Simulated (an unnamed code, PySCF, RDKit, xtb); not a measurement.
# C3H8BFGe: which of the isomers drawn lies lowest?, part 2 of 3

Which of a sample of isomers of C3H8BFGe is the most stable in the gas at 298.15 K, and what are its properties? The sample is small against all isomers, and the most stable one of this formula need not be in it.

xtb, the unnamed code and PySCF; isolated molecules.

**7. Vibrations and thermal terms**

The lowest few in one piece go on as finalists. In this search the thermal terms come from GFN2-xTB at its own nearest minimum. The first, c777b:

The input, start.xyz:

```xyz
14
c777b
C      0.539250    -0.482320    -1.871155
C      0.300173     0.054229    -0.657754
C      0.612913     1.498686    -0.347138
B     -0.318272    -0.843097     0.453924
F     -0.560257    -0.282776     1.641081
Ge    -0.791119    -2.873945     0.248049
H      0.308786    -1.528472    -2.095153
H      0.973687     0.100439    -2.692139
H      1.045333     2.024068    -1.212409
H     -0.295154     2.039552    -0.032411
H      1.321265     1.576989     0.494456
H      0.475851    -3.728044     0.003615
H     -1.488738    -3.427209     1.509461
H     -1.726536    -3.132874    -0.956517
```

On the command line:

```bash
$ xtb start.xyz --gfn 2 --ohess tight
```

The program printed (excerpt; [...] marks lines left out):

```text
[...]
         ::                     SUMMARY                     ::
         :::::::::::::::::::::::::::::::::::::::::::::::::::::
         :: total energy             -18.391375959007 Eh    ::
         :: gradient norm              0.000484595114 Eh/a0 ::
         :: HOMO-LUMO gap              2.900754938881 eV    ::
         ::.................................................::
         :: SCC energy               -18.596196479140 Eh    ::
         :: -> isotropic ES            0.032155725902 Eh    ::
         :: -> anisotropic ES          0.002554932955 Eh    ::
         :: -> anisotropic XC          0.006054913628 Eh    ::
         :: -> dispersion             -0.008169921738 Eh    ::
         :: repulsion energy           0.204820520132 Eh    ::
         :: add. restraining           0.000000000000 Eh    ::
         :: total charge               0.000000000000 e     ::
         :::::::::::::::::::::::::::::::::::::::::::::::::::::
[...]
          | TOTAL ENERGY              -18.391375959011 Eh   |
          | TOTAL ENTHALPY            -18.283717167622 Eh   |
          | TOTAL FREE ENERGY         -18.328751027865 Eh   |
          | GRADIENT NORM               0.000484604872 Eh/α |
[...]
```

**8. Zero-point energy and free-energy terms**

As xtb prints them, at 298.15 K, with its own treatment of low modes:

| label | SMILES | spin | lowest mode (cm⁻¹) | zero-point (kcal/mol) | G − E (kcal/mol) |
| --- | --- | --- | --- | --- | --- |
| c777b | C=C(C)[B](F)[GeH3] | singlet | 44 | 61.2 | 39.3 |
| c467c | C=CC[B](F)[GeH3] | singlet | 11 | 61.1 | 38.9 |
| c601c | F[B]([GeH3])C1CC1 | singlet | 32i | 62.3 | 41.8 |

c601c keeps an imaginary mode, a small one that points to a nearly free motion; the harmonic terms are rough for it.

**9. Last filter: a higher level**

Each finalist gets a single point at CCSD(T)/def2-SVP + MP2/def2-TZVPP - MP2/def2-SVP.

c777b, CCSD(T)/def2-SVP:

The input, input.yaml:

```yaml
crystal:
  periodic: [false, false, false]
  atoms:
    - symbol: C
      position_ang: [0.539250, -0.482320, -1.871155]
    - symbol: C
      position_ang: [0.300173, 0.054229, -0.657754]
    - symbol: C
      position_ang: [0.612913, 1.498686, -0.347138]
    - symbol: B
      position_ang: [-0.318272, -0.843097, 0.453924]
    - symbol: F
      position_ang: [-0.560257, -0.282776, 1.641081]
    - symbol: Ge
      position_ang: [-0.791119, -2.873945, 0.248049]
    - symbol: H
      position_ang: [0.308786, -1.528472, -2.095153]
    - symbol: H
      position_ang: [0.973687, 0.100439, -2.692139]
    - symbol: H
      position_ang: [1.045333, 2.024068, -1.212409]
    - symbol: H
      position_ang: [-0.295154, 2.039552, -0.032411]
    - symbol: H
      position_ang: [1.321265, 1.576989, 0.494456]
    - symbol: H
      position_ang: [0.475851, -3.728044, 0.003615]
    - symbol: H
      position_ang: [-1.488738, -3.427209, 1.509461]
    - symbol: H
      position_ang: [-1.726536, -3.132874, -0.956517]
basis:
  gaussian: {orbitals: def2-SVP}
correlation: {method: ccsd_t, frozen_orbitals: {B: 1, F: 1, C: 1, H: 0, Ge: 9}}
```

On the command line:

```bash
$ dft run input.yaml --threads 4 --pin off --max-ram 7830MiB --events-out events.jsonl --progress --plain --runs-dir runs
```

The program printed (excerpt; [...] marks lines left out):

```text
Warning: RAYON_NUM_THREADS=4 ignored (pool sized by the plan → 4); use --threads N
Functional definition: HF
  name "HF"
[...]
1438 factors; integrals over basis functions are off by at most 1.4e-3 eV
[...]
mean field -63057.90231011 eV, -2317.3351677151 hartree, gradient 9.8e-7 eV, S^2 0.000000; 0 other end points of the search recorded, 0 dependent functions left out; unrestricted orbitals would lower it
14 core orbitals not correlated: weight in the atoms' cores, before any rotation towards them, 1.000 or more for the frozen orbitals, at most 0.000 for the correlated occupied ones
reference -63057.90231011 eV, -2317.3351677151 hartree; 22, 22 occupied and 106, 106 virtual orbitals, 1438 factors
second order -24.69816331 eV of doubles, -0.00000000 eV of singles
cycle   1  -25.27776355 eV  change   -5.8e-1 eV  update   1.2e-1
[...]
cycle   9  -26.17612830 eV  change   -3.5e-5 eV  update   4.0e-5
perturbative correction -0.80468628 eV, -0.0295716754 hartree
Total energy: -63084.88312469 eV, -2318.3266943628 hartree
```

It took 11 s on 4 threads of AMD EPYC 9R45 (Zen 5), shared host; peak memory 1.2 GiB.

**10. c777b at MP2/def2-TZVPP**

The input, input.yaml:

```yaml
basis:
  gaussian:
    orbitals: def2-TZVPP
crystal:
  periodic: [false, false, false]
  atoms:
    - {symbol: C, position_ang: [0.539250, -0.482320, -1.871155]}
    - {symbol: C, position_ang: [0.300173, 0.054229, -0.657754]}
    - {symbol: C, position_ang: [0.612913, 1.498686, -0.347138]}
    - {symbol: B, position_ang: [-0.318272, -0.843097, 0.453924]}
    - {symbol: F, position_ang: [-0.560257, -0.282776, 1.641081]}
    - {symbol: Ge, position_ang: [-0.791119, -2.873945, 0.248049]}
    - {symbol: H, position_ang: [0.308786, -1.528472, -2.095153]}
    - {symbol: H, position_ang: [0.973687, 0.100439, -2.692139]}
    - {symbol: H, position_ang: [1.045333, 2.024068, -1.212409]}
    - {symbol: H, position_ang: [-0.295154, 2.039552, -0.032411]}
    - {symbol: H, position_ang: [1.321265, 1.576989, 0.494456]}
    - {symbol: H, position_ang: [0.475851, -3.728044, 0.003615]}
    - {symbol: H, position_ang: [-1.488738, -3.427209, 1.509461]}
    - {symbol: H, position_ang: [-1.726536, -3.132874, -0.956517]}
correlation:
  method: mp2
  frozen_orbitals: {B: 1, F: 1, C: 1, H: 0, Ge: 9}
```

On the command line:

```bash
$ dft run input.yaml --threads 4 --pin off --max-ram 7830MiB --events-out events.jsonl --progress --plain --runs-dir runs
```

The program printed (excerpt; [...] marks lines left out):

```text
Warning: RAYON_NUM_THREADS=4 ignored (pool sized by the plan → 4); use --threads N
[... 2 set-up lines as earlier in the session ...]
[...]
1904 factors; integrals over basis functions are off by at most 8.6e-4 eV
[...]
mean field -63072.71339805 eV, -2317.8794651576 hartree, gradient 1.5e-6 eV, S^2 0.000000; 0 other end points of the search recorded, 0 dependent functions left out; unrestricted orbitals would lower it
[...]
14 core orbitals not correlated: weight in the atoms' cores, before any rotation towards them, 1.000 or more for the frozen orbitals, at most 0.000 for the correlated occupied ones
reference -63072.71339805 eV, -2317.8794651576 hartree; 22, 22 occupied and 279, 279 virtual orbitals, 1904 factors
second order -30.04070544 eV of doubles, -0.00000000 eV of singles
Total energy: -63102.75410349 eV, -2318.9834407202 hartree
```

Run time: 4.2 s. Hardware: 4 threads of AMD EPYC 9R45 (Zen 5), shared host; peak memory 1 GiB.

**11. c467c at CCSD(T)/def2-SVP**

The input, input.yaml:

```yaml
basis:
  gaussian:
    orbitals: def2-SVP
crystal:
  periodic: [false, false, false]
  atoms:
    - {symbol: C, position_ang: [-1.453383, 2.257776, 0.491290]}
    - {symbol: C, position_ang: [-1.418281, 1.580472, -0.663638]}
    - {symbol: C, position_ang: [-0.210074, 0.857419, -1.213667]}
    - {symbol: B, position_ang: [-0.429352, -0.586528, -0.625513]}
    - {symbol: F, position_ang: [-1.155172, -1.457761, -1.326123]}
    - {symbol: Ge, position_ang: [0.240927, -1.168505, 1.266342]}
    - {symbol: H, position_ang: [-0.557564, 2.389687, 1.106496]}
    - {symbol: H, position_ang: [-2.377763, 2.716216, 0.852177]}
    - {symbol: H, position_ang: [-2.346864, 1.462365, -1.234967]}
    - {symbol: H, position_ang: [-0.215771, 0.859643, -2.315374]}
    - {symbol: H, position_ang: [0.719306, 1.316636, -0.845411]}
    - {symbol: H, position_ang: [0.888730, 0.009414, 2.028545]}
    - {symbol: H, position_ang: [-0.897475, -1.735806, 2.142984]}
    - {symbol: H, position_ang: [1.311722, -2.280063, 1.145797]}
correlation:
  method: ccsd_t
  frozen_orbitals: {B: 1, F: 1, C: 1, H: 0, Ge: 9}
```

On the command line:

```bash
$ dft run input.yaml --threads 4 --pin off --max-ram 7830MiB --events-out events.jsonl --progress --plain --runs-dir runs
```

The program printed (excerpt; [...] marks lines left out):

```text
Warning: RAYON_NUM_THREADS=4 ignored (pool sized by the plan → 4); use --threads N
[... 2 set-up lines as earlier in the session ...]
[...]
1437 factors; integrals over basis functions are off by at most 1.3e-3 eV
[...]
mean field -63057.68521221 eV, -2317.3271895147 hartree, gradient 1.2e-6 eV, S^2 0.000000; 0 other end points of the search recorded, 0 dependent functions left out
14 core orbitals not correlated: weight in the atoms' cores, before any rotation towards them, 1.000 or more for the frozen orbitals, at most 0.000 for the correlated occupied ones
reference -63057.68521221 eV, -2317.3271895147 hartree; 22, 22 occupied and 106, 106 virtual orbitals, 1437 factors
second order -24.73211646 eV of doubles, -0.00000000 eV of singles
cycle   1  -25.31332057 eV  change   -5.8e-1 eV  update   1.2e-1
[...]
cycle   9  -26.21050821 eV  change   -1.5e-5 eV  update   2.8e-5
perturbative correction -0.79926489 eV, -0.0293724428 hartree
Total energy: -63084.69498531 eV, -2318.3197803680 hartree
```

It took 10 s on 4 threads of AMD EPYC 9R45 (Zen 5), shared host; peak memory 1.2 GiB.

For c777b the log finds that unrestricted Hartree-Fock orbitals lie lower, a sign to watch the closed-shell reference there.

**12. Free energies and the winner**

Energies in kcal/mol from c777b; G adds the thermal terms to the CCSD(T)/def2-SVP + MP2/def2-TZVPP - MP2/def2-SVP energy. The columns left of the relaxed level are at the tight-binding geometries.

| label | SMILES | spin | GFN2-xTB | HF/STO-3G | r2SCAN-D4/def2-SVP | B3LYP-D3(BJ)/def2-SVP | HF/def2-SVP | MP2/def2-SVP | CCSD(T)/def2-SVP + MP2/def2-TZVPP - MP2/def2-SVP | G | share at equilibrium | T1 |
| --- | --- | --- | --- | --- | --- | --- | --- | --- | --- | --- | --- | --- |
| c777b | C=C(C)[B](F)[GeH3] | singlet | 0.0 | 0.0 | 0.0 | 0.0 | 0.0 | 0.0 | 0.0 | 0.0 | 99.9 % | 0.012 |
| c467c | C=CC[B](F)[GeH3] | singlet | 3.7 | 6.2 | 4.9 | 4.4 | 5.0 | 4.2 | 4.5 | 4.1 | 0.1 % | 0.012 |
| c601c | F[B]([GeH3])C1CC1 | singlet | -5.6 | -3.3 | 3.0 | 6.5 | 7.5 | 2.7 | 6.1 | 8.6 | < 0.1 % | 0.012 |

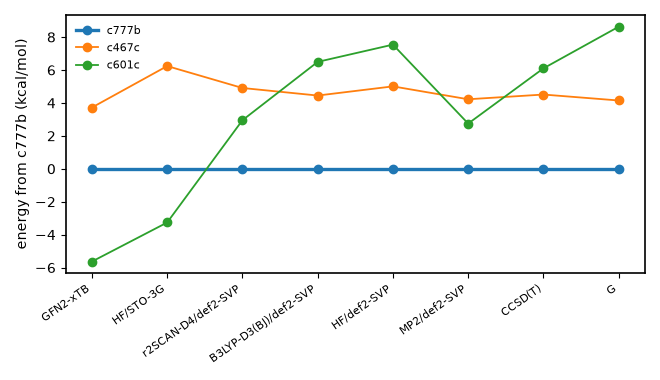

The finalists at each level, measured from c777b.

Lowest found: c777b, `C=C(C)[B](F)[GeH3]`, a singlet. Bond lengths: C1–C2 1.348 Å, C2–C3 1.510 Å, C2–B4 1.557 Å, B4–F5 1.335 Å, B4–Ge6 2.095 Å, C1–H7 1.094 Å, C1–H8 1.097 Å, C3–H9 1.101 Å, C3–H10 1.103 Å, C3–H11 1.103 Å, Ge6–H12 1.547 Å, Ge6–H13 1.544 Å, Ge6–H14 1.547 Å. Some angles: C1–C2–C3 121.9°, C1–C2–B4 118.9°, C3–C2–B4 119.1°, C2–B4–F5 117.7°, C2–B4–Ge6 125.3°, F5–B4–Ge6 117.0°, C2–C1–H7 121.8°, C2–C1–H8 122.2°, C2–C3–H9 112.1°, C2–C3–H10 110.9°.

```xyz
14

C     0.5393   -0.4823   -1.8712
C     0.3002    0.0542   -0.6578
C     0.6129    1.4987   -0.3471
B    -0.3183   -0.8431    0.4539
F    -0.5603   -0.2828    1.6411
Ge   -0.7911   -2.8739    0.2480
H     0.3088   -1.5285   -2.0952
H     0.9737    0.1004   -2.6921
H     1.0453    2.0241   -1.2124
H    -0.2952    2.0396   -0.0324
H     1.3213    1.5770    0.4945
H     0.4759   -3.7280    0.0036
H    -1.4887   -3.4272    1.5095
H    -1.7265   -3.1329   -0.9565
```

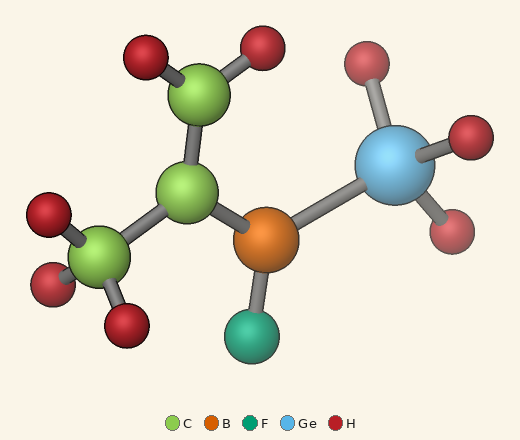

The lowest structure found, seen from a chosen angle (carbon green, boron orange, fluorine teal, germanium blue, hydrogen red).

**13. Density, orbitals and dipole (PBE0/def2-SVPD)**

The input, input.yaml:

```yaml
crystal:
  periodic: [false, false, false]
  atoms:
    - {symbol: C, position_ang: [0.539250, -0.482320, -1.871155]}
    - {symbol: C, position_ang: [0.300173, 0.054229, -0.657754]}
    - {symbol: C, position_ang: [0.612913, 1.498686, -0.347138]}
    - {symbol: B, position_ang: [-0.318272, -0.843097, 0.453924]}
    - {symbol: F, position_ang: [-0.560257, -0.282776, 1.641081]}
    - {symbol: Ge, position_ang: [-0.791119, -2.873945, 0.248049]}
    - {symbol: H, position_ang: [0.308786, -1.528472, -2.095153]}
    - {symbol: H, position_ang: [0.973687, 0.100439, -2.692139]}
    - {symbol: H, position_ang: [1.045333, 2.024068, -1.212409]}
    - {symbol: H, position_ang: [-0.295154, 2.039552, -0.032411]}
    - {symbol: H, position_ang: [1.321265, 1.576989, 0.494456]}
    - {symbol: H, position_ang: [0.475851, -3.728044, 0.003615]}
    - {symbol: H, position_ang: [-1.488738, -3.427209, 1.509461]}
    - {symbol: H, position_ang: [-1.726536, -3.132874, -0.956517]}
basis:
  gaussian:
    orbitals: def2-SVPD
hamiltonian:
  xc: {name: PBE0}
output: {forces: true, orbitals: {seedname: orbitals}}
```

On the command line:

```bash
$ dft run input.yaml --threads 4 --pin off --max-ram 7830MiB --events-out events.jsonl --progress --plain --runs-dir runs
```

The program printed (excerpt; [...] marks lines left out):

```text
Warning: RAYON_NUM_THREADS=4 ignored (pool sized by the plan → 4); use --threads N
Functional definition: PBE0
  name "PBE0"
[...]
1807 factors; their error is unknown
[...]
mean field -63127.32368556 eV, -2319.8863562076 hartree, gradient 5.3e-5 eV, S^2 0.000000; 0 other end points of the search recorded, 0 dependent functions left out
[...]
reference -63127.32372755 eV, -2319.8863577507 hartree; 36, 36 occupied and 169, 169 virtual orbitals, 1807 factors
[...]
Atom 9 at    -0.295154     2.039552    -0.032411 Å, force     0.052996    -0.048419    -0.020740 eV/Å
Atom 10 at     1.321265     1.576989     0.494456 Å, force    -0.047717    -0.019780    -0.053438 eV/Å
Atom 11 at     0.475851    -3.728044     0.003615 Å, force    -0.056105     0.054315     0.014938 eV/Å
Atom 12 at    -1.488738    -3.427209     1.509461 Å, force     0.037100     0.037527    -0.065003 eV/Å
Atom 13 at    -1.726536    -3.132874    -0.956517 Å, force     0.043925     0.022087     0.057044 eV/Å
Dipole moment:     0.155320     0.217877    -0.294170 e Å
```

Run time: 2.4 s. Hardware: 4 threads of AMD EPYC 9R45 (Zen 5), shared host; peak memory 0.72 GiB.

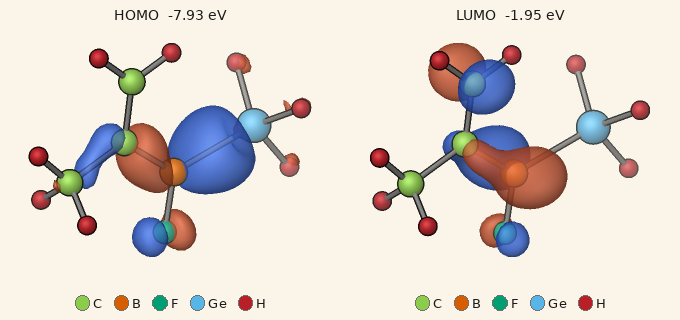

Frontier orbitals of this run, surfaces at ±0.2 Å^-3/2.

**14. Electronic excitations (TD-PBE0/def2-SVPD)**

An in-house driver calls PySCF's response routines at TD-PBE0/def2-SVPD; it has no typed input.

The program printed:

```text
coarse grid: 53216 points
cycle   1  E = -2319.8338107631  dE = -2.937e-01  |g| = 5.577e-01  |ddm| = 6.074e+00
cycle   2  E = -2319.7939105191  dE =  3.990e-02  |g| = 7.533e-01  |ddm| = 1.742e+00
cycle   3  E = -2319.8847976660  dE = -9.089e-02  |g| = 9.568e-02  |ddm| = 8.703e-01
cycle   4  E = -2319.8862960201  dE = -1.498e-03  |g| = 2.549e-02  |ddm| = 1.357e-01
cycle   5  E = -2319.8864177737  dE = -1.218e-04  |g| = 7.916e-03  |ddm| = 5.782e-02
cycle   6  E = -2319.8864337316  dE = -1.596e-05  |g| = 3.605e-03  |ddm| = 1.775e-02
cycle   7  E = -2319.8864370609  dE = -3.329e-06  |g| = 4.377e-04  |ddm| = 6.889e-03
final grid: 112456 points
cycle   8  E = -2319.8864470056  dE = -5.119e-08  |g| = 5.754e-04  |ddm| = 1.296e-02
cycle   9  E = -2319.8864468982  dE =  1.074e-07  |g| = 8.709e-04  |ddm| = 2.217e-03
cycle  10  E = -2319.8864470865  dE = -1.883e-07  |g| = 1.124e-04  |ddm| = 1.308e-03
cycle  11  E = -2319.8864470903  dE = -3.833e-09  |g| = 1.001e-05  |ddm| = 2.191e-04
cycle  12  E = -2319.8864470903  dE = -5.912e-12  |g| = 5.905e-06  |ddm| = 2.676e-05
converged SCF energy = -2319.8864470903

Static polarisability (au): isotropic 85.220, principal 65.728 89.896 100.034

Singlet excitations
state   eV       nm        f      main configurations
  1   4.4029    281.6   0.00532   H->L 0.99
  2   5.5179    224.7   0.15950   H-1->L 0.95
  3   6.2326    198.9   0.00361   H-2->L 0.99
  4   6.4524    192.2   0.03675   H-3->L 0.96
  5   6.8749    180.3   0.00263   H-4->L 0.94
  6   7.0620    175.6   0.02111   H->L+1 0.94
  7   7.1465    173.5   0.00407   H->L+2 0.73, H-5->L 0.19
  8   7.2094    172.0   0.00150   H-5->L 0.70, H->L+2 0.19

Triplet excitations (Tamm-Dancoff, eV): 3.4774 3.8449 5.9116
```

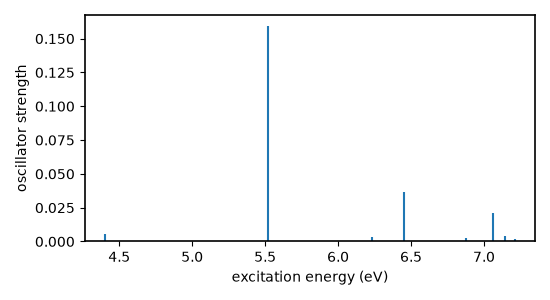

Vertical excitations as sticks.

The roots found:

| excited state | energy (eV) | strength |
| --- | --- | --- |
| 1 | 4.403 | 0.0053 |
| 2 | 5.518 | 0.1595 |
| 3 | 6.233 | 0.0036 |
| 4 | 6.452 | 0.0367 |
| 5 | 6.875 | 0.0026 |
| 6 | 7.062 | 0.0211 |
| 7 | 7.146 | 0.0041 |
| 8 | 7.209 | 0.0015 |

(Continued in part 3 of 3.)
